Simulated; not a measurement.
C₁₅H₂₁LaO₃S₃ (charge −1, doublet)

```xyz
43

La   -0.1037   -0.1514   -0.2991
S     0.0296   -0.9995    2.4950
C     1.2723   -0.2199    3.4044
C     1.2964   -0.6075    4.8697
C     2.2502    0.6956    2.9597
C     2.4799    1.2185    1.6684
C     3.6157    2.1971    1.4508
O     1.7833    0.9353    0.6150
H     2.1307   -0.1214    5.4180
H     0.3414   -0.3310    5.3670
H     1.3928   -1.7088    4.9831
H     2.9489    1.0532    3.7352
H     4.1864    2.4113    2.3750
H     3.2165    3.1521    1.0442
H     4.3136    1.8021    0.6809
S    -3.0293    0.0090   -0.0055
C    -3.5646    1.6428    0.1325
C    -4.9280    1.8028    0.7739
C    -2.8979    2.8171   -0.2716
C    -1.6267    2.9621   -0.8810
C    -1.1665    4.3435   -1.3072
O    -0.8004    2.0040   -1.1118
H    -5.3083    2.8436    0.7009
H    -5.6650    1.1151    0.3086
H    -4.8824    1.5236    1.8497
H    -3.4545    3.7576   -0.1215
H    -1.9137    5.1348   -1.1046
H    -0.9303    4.3382   -2.3929
H    -0.2189    4.5969   -0.7845
S    -0.7065   -3.0618   -0.1958
C    -0.0054   -3.9499   -1.4900
C    -0.1400   -5.4547   -1.3535
C     0.6725   -3.4682   -2.6316
C     0.9748   -2.1418   -3.0095
C     1.6829   -1.8865   -4.3252
O     0.6944   -1.0874   -2.3183
H     0.3295   -5.9988   -2.1996
H     0.3268   -5.8009   -0.4067
H    -1.2096   -5.7490   -1.2930
H     1.0158   -4.2410   -3.3398
H     1.9084   -2.8159   -4.8831
H     2.6308   -1.3353   -4.1425
H     1.0579   -1.2257   -4.9641
```

Geometry: PBE-D4/def2-SVP; core potentials replace the inner electrons of La.

All numbers below come from UKS PBE0-D4/def2-TZVP.

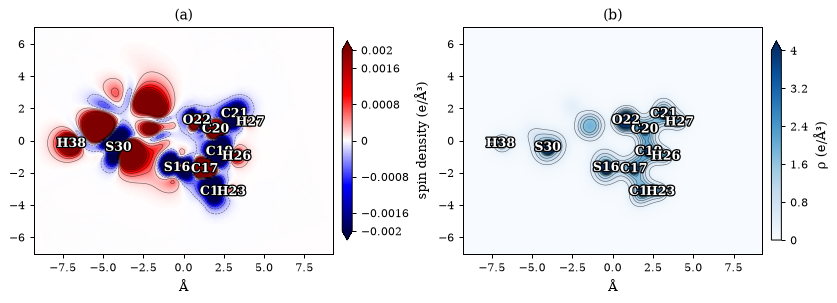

Figure 1. (a) spin density; (b) electron density on the plane of atoms C20, C21 and H27.

Q: Interpret the plot.

A:
- The plane passes through S, C, O and H nuclei.
- C–O (1.29 Å): ρ is about 2.8 e/Å³ halfway.
- C–C (1.41 Å): ρ is about 2.1 e/Å³ halfway.
- C–S (1.72 Å): the density is about 1.4 e/Å³ at the midpoint.
- C–H (1.11 Å): ρ at the midpoint is about 1.9 e/Å³.
- C–C (1.52 Å): ρ at the midpoint is about 1.7 e/Å³.
- The unpaired spin (1 electron) lies mostly on C3 (about 0.2), C6 (about 0.1), C31 (about 0.1), C17 (about 0.1), C34 (about 0.1) and C20 (about 0.1), in electrons by Hirshfeld's partition.

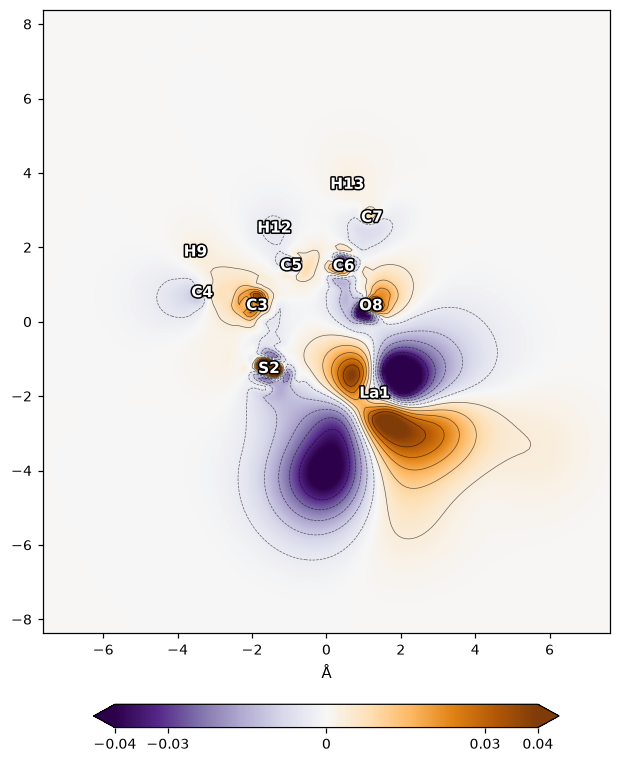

Figure 2. The HOMO (α) on the plane of atoms C5, C6 and O8 (values in Å⁻³ᐟ²; the overall sign is arbitrary).

Q: Where does this orbital lie, and at what energy?

A: Its weight (Hirshfeld) is mainly on C3 (about 10 %), C6 (about 10 %), S2 (about 5 %), La1 (about 5 %), C31 (about 5 %) and C17 (about 5 %). Its energy is −0.09 eV.

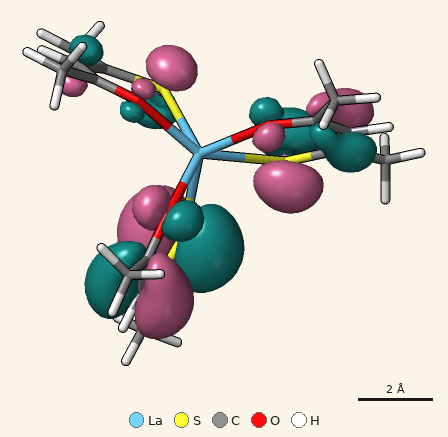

Figure 3. The HOMO (β) at ±0.08 Å⁻³ᐟ² (teal and pink are the two phases), seen at a tilt.

Q: What is the character of this orbital?

A: By Hirshfeld shares it lies mainly on S2 (about 30 %), C5 (about 15 %) and S30 (about 10 %). Its energy is −2.73 eV.

Timing: the PBE0-D4/def2-TZVP single point behind this (43 atoms in its input) needed 43 s (wall time) on one NVIDIA H100 GPU, with 2 threads of AMD EPYC 7R13. Command: `dft run in.yaml --threads 2 --pin off --events-out ev --progress --plain --max-ram 32768MiB --backend cuda --devices 0, --max-vram 18GiB`. The host and GPU were shared, and the program was a development build.
